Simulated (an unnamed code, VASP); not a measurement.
# Mg2C in two plane-wave programs

Aim: how closely do two programs agree when they are given the same cell, functional and k mesh? The cell is generated by rule, not measured, and may not be a known phase. The cell comes out of the VASP series on this material, whose earlier steps may have relaxed, scaled or displaced it; both programs get it as it stands.

Program: the unnamed code. Level of theory: plane waves, with VASP 6.6.1 beside it; band structure at HSE06. Results are calculated unless marked as measured.

The structure was built from a prototype and need not be the compound's stable phase.

### 1. The starting structure

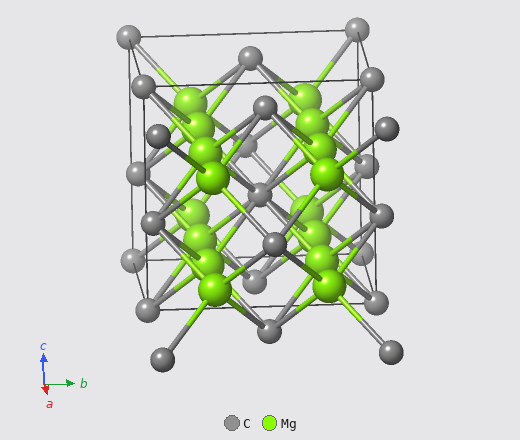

The starting structure, seen slightly off an axis (carbon grey, magnesium green). 2×1×1 cells are drawn. This picture shows the conventional cell, with its axes. Some periodic images of atoms are drawn too.

As a file:

```
C Mg
1.0
     0.00000    2.59372    2.59372
     2.59372    0.00000    2.59372
     2.59372    2.59372    0.00000
C Mg
1 2
Direct
  0.00000 0.00000 0.00000
  0.25000 0.25000 0.25000
  0.75000 0.75000 0.75000
```

### 2. VASP: band structure, HSE06

The same path points are solved in both programs, so levels can be compared one by one.

Lines of VASP's logs that name or quote its potential files are left out.

Contents of INCAR:

```
SYSTEM = Mg2C
PREC = Accurate
ENCUT = 520
EDIFF = 1E-06
NELM = 100
ISMEAR = 0
SIGMA = 0.02
LREAL = .FALSE.
ALGO = Normal
LHFCALC = .TRUE.
AEXX = 0.25
GGA = PE
HFSCREEN = 0.2
LASPH = .TRUE.
NBANDS = 10
PRECFOCK = Fast
LORBIT = 11
LWAVE = .FALSE.
LCHARG = .FALSE.
KPAR = 4
ISIF = 2
```

Contents of POSCAR:

```
Mg2C
1.0
    0.0000000000      2.5937200000      2.5937200000
    2.5937200000      0.0000000000      2.5937200000
    2.5937200000      2.5937200000      0.0000000000
C Mg
1 2
Direct
    0.0000000000      0.0000000000      0.0000000000
    0.2500000000      0.2500000000      0.2500000000
    0.7500000000      0.7500000000      0.7500000000
```

Contents of KPOINTS:

```
Automatic mesh
0
Gamma
6 6 6
0 0 0
```

Contents of KPOINTS_OPT:

```
Line mode
8
Line-mode
Reciprocal
  0.00000000   0.00000000   0.00000000 GAMMA
  0.50000000   0.00000000   0.50000000 X

  0.50000000   0.00000000   0.50000000 X
  0.50000000   0.25000000   0.75000000 W

  0.50000000   0.25000000   0.75000000 W
  0.37500000   0.37500000   0.75000000 K

  0.37500000   0.37500000   0.75000000 K
  0.00000000   0.00000000   0.00000000 GAMMA

  0.00000000   0.00000000   0.00000000 GAMMA
  0.50000000   0.50000000   0.50000000 L

  0.50000000   0.50000000   0.50000000 L
  0.62500000   0.25000000   0.62500000 U

  0.62500000   0.25000000   0.62500000 U
  0.50000000   0.25000000   0.75000000 W

  0.50000000   0.25000000   0.75000000 W
  0.50000000   0.50000000   0.50000000 L

  0.50000000   0.50000000   0.50000000 L
  0.37500000   0.37500000   0.75000000 K

  0.62500000   0.25000000   0.62500000 U
  0.50000000   0.00000000   0.50000000 X
```

PAW data sets: C and Mg (PBE family, release 64).

Started as:

```
$ mpirun -np 4 vasp_std
```

Numbers of over 12 decimals in the logs are rounded to 6 here.

Log:

```text
[banner, memory and clock lines left out]
running    4 mpi-ranks, on    1 nodes
 distrk:  each k-point on    1 cores,    4 groups
 distr:  one band on    1 cores,    1 groups

 POSCAR found type information on POSCAR C Mg
 POSCAR found :  2 types and       3 ions
 LDA part: xc-table for (Slater+PW92), standard interpolation
 found WAVECAR, reading the header
 POSCAR, INCAR and KPOINTS ok, starting setup
 FFT: planning ... GRIDC
 FFT: planning ... GRID_SOFT
 FFT: planning ... GRID
 reading WAVECAR
 the WAVECAR file was read successfully
 initial charge from wavefunction
 entering main loop
       N       E                     dE             d eps       ncg     rms          rms(c)
DAV:   1    -0.127581446222E+02   -0.12758E+02   -0.42452E-01   320   0.377E+00    0.451E-01
DAV:   2    -0.127606007923E+02   -0.24562E-02   -0.60023E-03   364   0.539E-01    0.318E-01
DAV:   3    -0.127599853683E+02    0.61542E-03   -0.28414E-04   360   0.131E-01    0.181E-01
DAV:   4    -0.127597642930E+02    0.22108E-03   -0.11004E-04   356   0.673E-02    0.101E-01
DAV:   5    -0.127596938525E+02    0.70441E-04   -0.35981E-05   348   0.420E-02    0.564E-02
DAV:   6    -0.127596698300E+02    0.24022E-04   -0.10821E-05   348   0.253E-02    0.306E-02
DAV:   7    -0.127596606463E+02    0.91837E-05   -0.35224E-06   310   0.144E-02    0.166E-02
DAV:   8    -0.127596579681E+02    0.26782E-05   -0.11354E-06   166   0.812E-03    0.928E-03
DAV:   9    -0.127596567999E+02    0.11682E-05   -0.46654E-07   160   0.550E-03    0.514E-03
DAV:  10    -0.127596567282E+02    0.71705E-07   -0.14575E-07   160   0.302E-03
   1 F= -.12759657E+02 E0= -.12759657E+02  d E =-.286787E-20
 Start KPOINTS_OPT (optional k-point list driver)
k-point batch [1-16\80]
       N       E                     dE             ncg
DAV:   1     0.265690473379E+03   -0.35665E+04      320
DAV:   2    -0.234664216961E+02   -0.28916E+03      440
DAV:   3    -0.463380509835E+02   -0.22872E+02      360
DAV:   4    -0.467125218635E+02   -0.37447E+00      364
DAV:   5    -0.467148428550E+02   -0.23210E-02      408
DAV:   6    -0.467148526598E+02   -0.98047E-05      402
DAV:   7    -0.467148527149E+02   -0.55157E-07      394
[...]
k-point batch [65-80\80]
       N       E                     dE             ncg
DAV:   1     0.252966338990E+03   -0.49775E+04      320
DAV:   2    -0.566902303798E+02   -0.30966E+03      500
DAV:   3    -0.784630609350E+02   -0.21773E+02      360
DAV:   4    -0.787498169130E+02   -0.28676E+00      374
DAV:   5    -0.787516716221E+02   -0.18547E-02      366
DAV:   6    -0.787516817588E+02   -0.10137E-04      376
DAV:   7    -0.787516818643E+02   -0.10548E-06      348
```

From OUTCAR (step 2):

```text
ion  position               nearest neighbor table
   1  0.000  0.000  0.000-   3 2.25   3 2.25   3 2.25   2 2.25   3 2.25   2 2.25   2 2.25   2 2.25

  LATTYP: Found a face centered cubic cell.
 ALAT       =     5.1874400000

 Subroutine GETGRP returns: Found 48 space group operations
 (whereof 48 operations were pure point group operations)

The static configuration has the point symmetry O_h .

 Found     16 irreducible k-points:

   k-points           NKPTS =     16   k-points in BZ     NKDIM =    216   number of bands    NBANDS=     10

   dimension x,y,z NGX =    28 NGY =   28 NGZ =   28
   dimension x,y,z NGXF=    56 NGYF=   56 NGZF=   56

   ENCUT  =  520.0 eV  38.22 Ry    6.18 a.u.   6.82  6.82  6.82*2*pi/ulx,y,z

   NELECT =       8.0000    total number of electrons

 k-points in reciprocal lattice and weights: Automatic mesh
   0.00000000  0.00000000  0.00000000       0.005
   0.16666667  0.00000000  0.00000000       0.037
   0.33333333  0.00000000  0.00000000       0.037
   0.50000000  0.00000000  0.00000000       0.019
   0.16666667  0.16666667  0.00000000       0.028
   0.33333333  0.16666667  0.00000000       0.111
   0.50000000  0.16666667  0.00000000       0.111
  -0.33333333  0.16666667  0.00000000       0.111
  -0.16666667  0.16666667  0.00000000       0.056
[...]
-0.33333333  0.33333333  0.16666667       0.111
  -0.33333333  0.50000000  0.16666667       0.056

  exchange ACFDT corr.  =         0.00000000  see jH, gK, PRB 81, 115126

 average (electrostatic) potential at core
       1 -44.2514       2 -31.1900       3 -31.1900

 E-fermi :   4.0957

 k-point     1 :       0.0000    0.0000    0.0000
  band No.  band energies     occupation
      1      -8.5571      2.00000
      2       3.9715      2.00000
      3       3.9715      2.00000
      4       3.9715      2.00000
      5       7.2996      0.00000
      6      12.6174      0.00000
      7      12.6174      0.00000
      8      12.6174      0.00000
      9      15.5070      0.00000
    ...

 k-point     2 :       0.1667    0.0000    0.0000
  band No.  band energies     occupation
      1      -8.1966      2.00000
      2       2.1632      2.00000
      3       3.8453      2.00000
      4       3.8453      2.00000
      5       8.5397      0.00000
      6      12.4879      0.00000
      7      12.7403      0.00000
      8      12.7403      0.00000
      9      14.3437      0.00000
    ...

 k-point     3 :       0.3333    0.0000    0.0000
  band No.  band energies     occupation
      1      -7.2712      2.00000
      2      -0.3565      2.00000
      3       3.6237      2.00000
      4       3.6237      2.00000
      5       9.3796      0.00000
      6      11.6729      0.00000
      7      11.6729      0.00000
      8      12.0567      0.00000
      9      16.0362      0.00000
    ...

  Total        3.5905452      3.5905452      3.5905452     -0.0000000      0.0000000      0.0000000
  in kB      164.8434551    164.8434551    164.8434551     -0.0000000      0.0000000      0.0000000
  external PRESSURE =     164.8434551 kB  Pullay stress =       0.0000000 kB

  energy-cutoff  :      520.00
  volume of cell :       34.90
      direct lattice vectors                 reciprocal lattice vectors
     0.000000000  2.593720000  2.593720000    -0.192773314  0.192773314  0.192773314
     2.593720000  0.000000000  2.593720000     0.192773314 -0.192773314  0.192773314
     2.593720000  2.593720000  0.000000000     0.192773314  0.192773314 -0.192773314

 POSITION                                       TOTAL-FORCE (eV/Angst)
 -----------------------------------------------------------------------------------
      0.00000      0.00000      0.00000        -0.000000     -0.000000     -0.000000
      1.29686      1.29686      1.29686        -0.000000     -0.000000     -0.000000
      3.89058      3.89058      3.89058         0.000000      0.000000      0.000000
 -----------------------------------------------------------------------------------
    total drift:                               -0.000000     -0.000000     -0.000000

  FREE ENERGIE OF THE ION-ELECTRON SYSTEM (eV)
  ---------------------------------------------------
  free  energy   TOTEN  =       -12.7596567282 eV

  energy  without entropy=      -12.7596567282  energy(sigma->0) =      -12.75965673

 total charge
# of ion       s       p       d       tot
------------------------------------------
    1        0.832   1.532   0.000   2.364
    2        0.210   0.228   0.063   0.501
    3        0.210   0.228   0.063   0.501
--------------------------------------------------
tot          1.252   1.989   0.125   3.367

[... 3 further parts left out ...]
```

The run ends at a pressure of 16.48 GPa.

(Part 1 of 2 ends here.)

[Lines on the potential files, build, host, timing and source positions are cut from VASP's logs without a mark.]

[Logs are printed without paths, hosts, clocks, repeated set-up lines and the standing remarks that a program may print on its own settings, such as how far it seeks lower states.]

[Hosts, paths, dates, database ids (printed as entryN), source tags and the programs' standing remarks are cut or masked in the printed files.]
